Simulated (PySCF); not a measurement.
CBrF3, SMILES `FC(F)(F)Br`.

PySCF calculation, PBE0/def2-TZVP, gas phase; geometry: GFN2-xTB. No frequency check shows the geometry to be a minimum. A basis without diffuse functions makes polarisabilities too small. GFN2-xTB bond lengths at metals and heavier atoms can be off by up to 0.1 Å and shapes distorted, which carries into these values.

Coordinates in Å:

```
F1      -1.2712   -1.2113   -0.2587
C2      -0.8186   -0.0000    0.0000
F3      -1.2712    0.3816    1.1783
F4      -1.2712    0.8297   -0.9197
Br5      1.1210    0.0000    0.0000
```

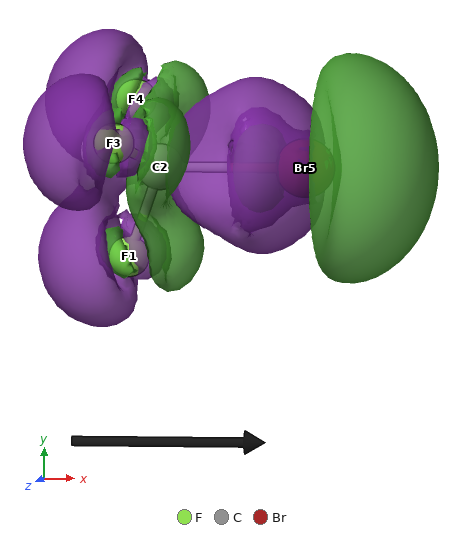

Change of the electron density in a uniform field of 0.21 V/Å along +x (arrow), surfaces at ±0.001 e/Å³ (purple: gain, green: loss).

What dipole is induced, and what polarisability does it imply?

Answer. The induced dipole is 0.43 D (along the field); α along this axis, from the fields in both directions, is 43 bohr³ (6.3 Å³).

Which atoms gain and lose the most charge?

Answer. Electrons gather most on F1, F3 and F4 alike (Hirshfeld charge changes by −0.006 e) and leave Br5 most (+0.022 e); 0.039 electrons are displaced in all.

The PySCF run behind this (5 atoms in its input) took 26 s (wall time) on one thread of Intel Xeon Platinum 8375C (Ice Lake). The host was shared with other jobs.
